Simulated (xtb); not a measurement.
# Run report: C₂H₆ClOSi (charge +1), geometry relaxation (part 1 of 4)

System: C₂H₆ClOSi, charge +1.
Method: GFN2-xTB, GBSA solvent cs2 (xtb 6.7.1).

Some settings of this run were made unusual or wrong on purpose. The geometry was optimised with GFN2-xTB.

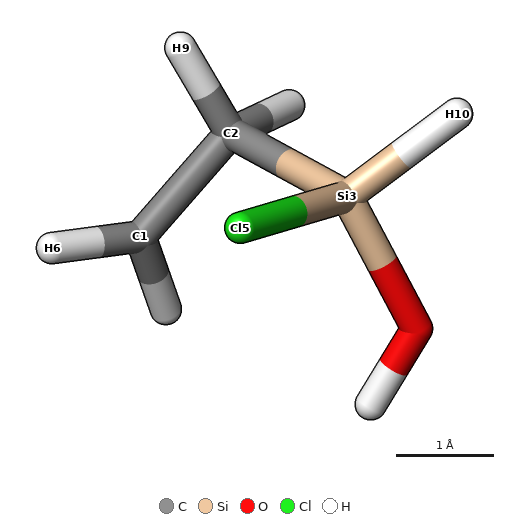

*The starting structure (stick view, seen at a tilt; atoms are numbered from 1 in the order of the input).*

### Input file (coord)
```
$coord angs
     0.0132800     1.1725600     1.0215600  C
    -0.4559200     0.8764100    -0.3295600  C
     0.1889300    -0.8872900    -0.8190500  Si
    -0.2635100    -1.9897200     0.2778300  O
     2.2031900    -0.7865200    -0.9299000  Cl
     0.9719800     1.6255300     1.1810600  H
    -0.5396900     0.8341000     1.8768400  H
    -1.5441300     0.8577900    -0.3793000  H
    -0.0836100     1.6040800    -1.0486700  H
    -0.3802400    -1.4355800    -2.0354900  H
    -0.0448800    -1.9284600     1.2053100  H
$end
```

### File xtb.inp
```
$chrg 1
$spin 0
$md
   temp=700
   time=0.3
   step=1
   dump=30
   hmass=1
   shake=0
$end
```

Launched with:
```bash
xtb coord --opt verytightt --gfn 2 --acc 10 -I xtb.inp --gbsa cs2 > coord.out 2> xtb.err
```

### What the program printed
```
* xtb version 6.7.1
   ID    Z sym.   atoms
    1    6 C      1, 2
    2   14 Si     3
    3    8 O      4
    4   17 Cl     5
    5    1 H      6-11

           -------------------------------------------------
          |                Calculation Setup                |
           -------------------------------------------------

          program call               : xtb coord --opt verytightt --gfn 2 --acc 10 -I xtb.inp --gbsa cs2
          coordinate file            : coord
          omp threads                :                     1

           -------------------------------------------------
          |                 G F N 2 - x T B                 |
           -------------------------------------------------

      * Hamiltonian:
        H0-scaling (s, p, d)           1.850000    2.230000    2.230000
        zeta-weighting                 0.500000
      * Dispersion:
        s8                             2.700000
        a1                             0.520000
        a2                             5.000000
        s9                             5.000000
      * Repulsion:
        kExp                           1.500000    1.000000
        rExp                           1.000000
      * Coulomb:
        alpha                          2.000000
        third order                    shell-resolved
        anisotropic                    true
        a3                             3.000000
        a5                             4.000000
        cn-shift                       1.200000
        cn-exp                         4.000000
        max-rad                        5.000000

      * Solvation model:               GBSA
        Solvent                        cs2
        Parameter file                 internal GFN2-xTB/GBSA
        Dielectric constant                2.6400E+00
        Reference state                gsolv [1 M gas/solution]
        Free energy shift                  4.4792E-03 Eh       2.8107E+00 kcal/mol
        Temperature                        7.0000E+02 K
        Density                            1.2600E+00 kg/L
        Solvent mass                       7.6140E+01 g/mol
        Interaction kernel             Still
        Born radius scaling (c1)           1.4064E+00
        Born radii integrator          GBOBC
        Born offset                        1.6537E-03 a0       3.1251E-03 AA
        H-bond correction              false
        Ion screening                  false
        Surface tension                    1.0000E-05 Eh       1.5569E+01 dyn/cm
        Grid points                               230 per atom

          ...................................................
          :                      SETUP                      :
          :.................................................:
          :  # basis functions                  38          :
          :  # atomic orbitals                  36          :
          :  # shells                           18          :
          :  # electrons                        30          :
          :  max. iterations                   250          :
          :  Hamiltonian                  GFN2-xTB          :
          :  restarted?                      false          :
          :  GBSA solvation                   true          :
          :  PC potential                    false          :
          :  electronic temp.          300.0000000     K    :
          :  accuracy                   10.0000000          :
          :  -> integral cutoff          0.2000000E+02      :
          :  -> integral neglect         0.1000000E-06      :
          :  -> SCF convergence          0.1000000E-04 Eh   :
          :  -> wf. convergence          0.1000000E-02 e    :
          :  Broyden damping             0.4000000          :
          :  net charge                          1          :
          :  unpaired electrons                  0          :
          ...................................................

 iter      E             dE          RMSdq      gap      omega  full diag
   1    -17.3739955 -0.173740E+02  0.712E+00    2.82       0.0  T
   2    -17.4447412 -0.707457E-01  0.405E+00    1.30       1.0  T
   3    -17.4366029  0.813829E-02  0.319E+00    2.16       1.0  T
   4    -17.4527093 -0.161064E-01  0.165E+00    1.36       1.0  T
   5    -17.4693157 -0.166064E-01  0.757E-01    1.70       1.0  T
   6    -17.4713707 -0.205497E-02  0.527E-01    1.65       1.0  T
   7    -17.4723849 -0.101422E-02  0.275E-01    1.62       1.0  T
   8    -17.4727608 -0.375885E-03  0.114E-01    1.68       1.0  T
   9    -17.4727840 -0.232092E-04  0.786E-02    1.65       1.0  T
  10    -17.4727864 -0.234241E-05  0.810E-02    1.67       1.0  T
  11    -17.4728211 -0.347231E-04  0.247E-02    1.67       1.2  T
  12    -17.4728237 -0.263039E-05  0.821E-03    1.67       3.7  T
  13    -17.4728241 -0.356933E-06  0.453E-03    1.67       6.7  T

   *** convergence criteria satisfied after 13 iterations ***

         #    Occupation            Energy/Eh            Energy/eV
      -------------------------------------------------------------
         1        2.0000           -1.1295569             -30.7368
       ...           ...                  ...                  ...
         9        2.0000           -0.5900156             -16.0551
        10        2.0000           -0.5859080             -15.9434
        11        2.0000           -0.5600814             -15.2406
        12        2.0000           -0.5538195             -15.0702
        13        2.0000           -0.5338067             -14.5256
        14        2.0000           -0.5138187             -13.9817
        15        2.0000           -0.5126389             -13.9496 (HOMO)
        16                         -0.4514336             -12.2841 (LUMO)
        17                         -0.2651909              -7.2162
        18                         -0.2598965              -7.0721
        19                         -0.2283540              -6.2138
        20                         -0.1026848              -2.7942
       ...                                ...                  ...
        36                          0.7173761              19.5208
      -------------------------------------------------------------
                  HL-Gap            0.0612053 Eh            1.6655 eV
             Fermi-level           -0.4818924 Eh          -13.1130 eV

 SCC (total)                   0 d,  0 h,  0 min,  0.005 sec
 SCC setup                      ...        0 min,  0.000 sec (  3.387%)
 Dispersion                     ...        0 min,  0.000 sec (  0.699%)
 classical contributions        ...        0 min,  0.000 sec (  0.234%)
 integral evaluation            ...        0 min,  0.001 sec ( 16.701%)
 iterations                     ...        0 min,  0.003 sec ( 49.139%)
 molecular gradient             ...        0 min,  0.002 sec ( 28.669%)
 printout                       ...        0 min,  0.000 sec (  1.015%)

         :::::::::::::::::::::::::::::::::::::::::::::::::::::
         ::                     SUMMARY                     ::
         :::::::::::::::::::::::::::::::::::::::::::::::::::::
         :: total energy             -17.321801878262 Eh    ::
         :: total w/o Gsasa/hb       -17.316098943501 Eh    ::
         :: gradient norm              0.117292143793 Eh/a0 ::
         :: HOMO-LUMO gap              1.665481399601 eV    ::
         ::.................................................::
         :: SCC energy               -17.472812946391 Eh    ::
         :: -> isotropic ES            0.135016438156 Eh    ::
         :: -> anisotropic ES         -0.012975289766 Eh    ::
         :: -> anisotropic XC          0.005431963887 Eh    ::
         :: -> dispersion             -0.006102579933 Eh    ::
         :: -> Gsolv                  -0.058025169828 Eh    ::
         ::    -> Gelec               -0.052322235067 Eh    ::
         ::    -> Gsasa               -0.010182106176 Eh    ::
         ::    -> Ghb                  0.000000000000 Eh    ::
         ::    -> Gshift               0.004479171415 Eh    ::
         :: repulsion energy           0.151011068129 Eh    ::
         :: add. restraining           0.000000000000 Eh    ::
         :: total charge               1.000000000000 e     ::
         :::::::::::::::::::::::::::::::::::::::::::::::::::::

      -----------------------------------------------------------
     |                   =====================                   |
     |                        A N C O P T                        |
     |                   =====================                   |
     |               Approximate Normal Coordinate               |
     |                Rational Function Optimizer                |
      -----------------------------------------------------------
      -----------------------------------------------------------
     |                   =====================                   |
     |                        A N C O P T                        |
     |                   =====================                   |
     |               Approximate Normal Coordinate               |
     |                Rational Function Optimizer                |
      -----------------------------------------------------------

          ...................................................
          :                      SETUP                      :
          :.................................................:
          :   optimization level            normal          :
          :   max. optcycles                   200          :
          :   ANC micro-cycles                  20          :
          :   degrees of freedom                27          :
          :.................................................:
          :   RF solver                   davidson          :
          :   write xtbopt.log                true          :
          :   linear?                        false          :
          :   energy convergence         0.5000000E-05 Eh   :
          :   grad. convergence          0.1000000E-02 Eh/α :
          :   maxmium RF displ.          1.0000000          :
          :   Hlow (freq-cutoff)         0.1000000E-01      :
          :   Hmax (freq-cutoff)         5.0000000          :
          :   S6 in model hess.         20.0000000          :
          ...................................................

generating ANC from exact Hessian ...
Using Lindh-Hessian (1995)
 Shifting diagonal of input Hessian by    7.6290523858256552E-003
 Lowest  eigenvalues of input Hessian
    0.000000    0.000000    0.000000    0.000000    0.000000    0.000000
    0.010000    0.012132    0.014181    0.018882    0.019317    0.025857
    0.027791    0.040930    0.050228    0.058750    0.060746    0.073994
 Highest eigenvalues
    0.864433    1.065714    1.137432    1.283019    1.424393    1.817229

........................................................................
.............................. CYCLE    1 ..............................
........................................................................

 iter      E             dE          RMSdq      gap      omega  full diag
   1    -17.4728242 -0.174728E+02  0.241E-03    1.67       0.0  T
   2    -17.4728242 -0.120664E-07  0.189E-03    1.67      15.9  T
   3    -17.4728242 -0.182999E-07  0.118E-03    1.67      25.5  T
     SCC iter.                  ...        0 min,  0.001 sec
     gradient                   ...        0 min,  0.001 sec
 * total energy  :   -17.3218020 Eh     change       -0.9849096E-07 Eh
   gradient norm :     0.1172573 Eh/α   predicted     0.0000000E+00 (-100.00%)
   displ. norm   :     0.3336397 α      lambda       -0.1791634E-01
   maximum displ.:     0.2176802 α      in ANC's #6, #4, #7, ...

........................................................................
.............................. CYCLE    2 ..............................
........................................................................

 iter      E             dE          RMSdq      gap      omega  full diag
   1    -17.4889116 -0.174889E+02  0.144E+00    2.10       0.0  T
   2    -17.4883998  0.511794E-03  0.858E-01    2.41       1.0  T
   3    -17.4862028  0.219698E-02  0.905E-01    2.21       1.0  T
   4    -17.4906087 -0.440595E-02  0.163E-01    2.39       1.0  T
   5    -17.4906692 -0.604126E-04  0.813E-02    2.39       1.0  T
   6    -17.4906707 -0.153492E-05  0.487E-02    2.38       1.0  T
   7    -17.4906765 -0.584669E-05  0.199E-02    2.38       1.5  T
   8    -17.4906771 -0.554378E-06  0.967E-03    2.38       3.1  T
   9    -17.4906773 -0.171451E-06  0.605E-03    2.38       5.0  T
     SCC iter.                  ...        0 min,  0.002 sec
     gradient                   ...        0 min,  0.002 sec
 * total energy  :   -17.3359213 Eh     change       -0.1411934E-01 Eh
   gradient norm :     0.0696596 Eh/α   predicted    -0.9955357E-02 ( -29.49%)
   displ. norm   :     0.3513631 α      lambda       -0.1450732E-01
   maximum displ.:     0.1830038 α      in ANC's #6, #4, #7, ...

........................................................................
.............................. CYCLE    3 ..............................
........................................................................

 iter      E             dE          RMSdq      gap      omega  full diag
   1    -17.5092604 -0.175093E+02  0.161E+00    3.03       0.0  T
   2    -17.5097614 -0.501015E-03  0.893E-01    3.37       1.0  T
   3    -17.5090116  0.749815E-03  0.817E-01    3.25       1.0  T
   4    -17.5119419 -0.293030E-02  0.187E-01    3.37       1.0  T
   5    -17.5119900 -0.481715E-04  0.923E-02    3.38       1.0  T
   6    -17.5119929 -0.291365E-05  0.615E-02    3.38       1.0  T
   7    -17.5119991 -0.615445E-05  0.247E-02    3.37       1.2  T
   8    -17.5119998 -0.664293E-06  0.871E-03    3.37       3.5  T
   9    -17.5120000 -0.193248E-06  0.343E-03    3.37       8.8  T
     SCC iter.                  ...        0 min,  0.002 sec
     gradient                   ...        0 min,  0.001 sec
 * total energy  :   -17.3444269 Eh     change       -0.8505628E-02 Eh
   gradient norm :     0.0521379 Eh/α   predicted    -0.8149167E-02 (  -4.19%)
   displ. norm   :     0.1956942 α      lambda       -0.4627793E-02
   maximum displ.:     0.0720176 α      in ANC's #4, #22, #13, ...

........................................................................
.............................. CYCLE    4 ..............................
........................................................................

 iter      E             dE          RMSdq      gap      omega  full diag
   1    -17.5147046 -0.175147E+02  0.726E-01    3.54       0.0  T
   2    -17.5148561 -0.151532E-03  0.422E-01    3.65       1.0  T
   3    -17.5148886 -0.325469E-04  0.343E-01    3.61       1.0  T
   4    -17.5153774 -0.488725E-03  0.840E-02    3.64       1.0  T
   5    -17.5153904 -0.130048E-04  0.429E-02    3.65       1.0  T
   6    -17.5153915 -0.112338E-05  0.317E-02    3.64       1.0  T
   7    -17.5153942 -0.267717E-05  0.138E-02    3.64       2.2  T
   8    -17.5153948 -0.630403E-06  0.781E-03    3.64       3.9  T
   9    -17.5153949 -0.815345E-07  0.537E-03    3.64       5.6  T
     SCC iter.                  ...        0 min,  0.002 sec
     gradient                   ...        0 min,  0.001 sec
 * total energy  :   -17.3478433 Eh     change       -0.3416360E-02 Eh
   gradient norm :     0.0326137 Eh/α   predicted    -0.2402509E-02 ( -29.68%)
   displ. norm   :     0.3492861 α      lambda       -0.5946805E-02
   maximum displ.:     0.1737081 α      in ANC's #7, #22, #5, ...

........................................................................
.............................. CYCLE    5 ..............................
........................................................................

 iter      E             dE          RMSdq      gap      omega  full diag
   1    -17.5244642 -0.175245E+02  0.992E-01    3.94       0.0  T
   2    -17.5249469 -0.482632E-03  0.571E-01    3.98       1.0  T
   3    -17.5251992 -0.252359E-03  0.432E-01    3.95       1.0  T
   4    -17.5259547 -0.755462E-03  0.117E-01    3.96       1.0  T
   5    -17.5259771 -0.224129E-04  0.580E-02    3.97       1.0  T
   6    -17.5259774 -0.243469E-06  0.456E-02    3.96       1.0  T
   7    -17.5259833 -0.592588E-05  0.178E-02    3.97       1.7  T
   8    -17.5259841 -0.792484E-06  0.910E-03    3.97       3.3  T
   9    -17.5259842 -0.115582E-06  0.625E-03    3.97       4.8  T
     SCC iter.                  ...        0 min,  0.002 sec
     gradient                   ...        0 min,  0.002 sec
 * total energy  :   -17.3515017 Eh     change       -0.3658439E-02 Eh
   gradient norm :     0.0152628 Eh/α   predicted    -0.3336160E-02 (  -8.81%)
   displ. norm   :     0.2559397 α      lambda       -0.1917382E-02
   maximum displ.:     0.1085750 α      in ANC's #2, #9, #5, ...
```

The xtb run behind this (11 atoms in its input) needed 0.1 s (wall time) on one thread of Intel Xeon 6975P-C (Granite Rapids). The host was shared, so the time is rough.
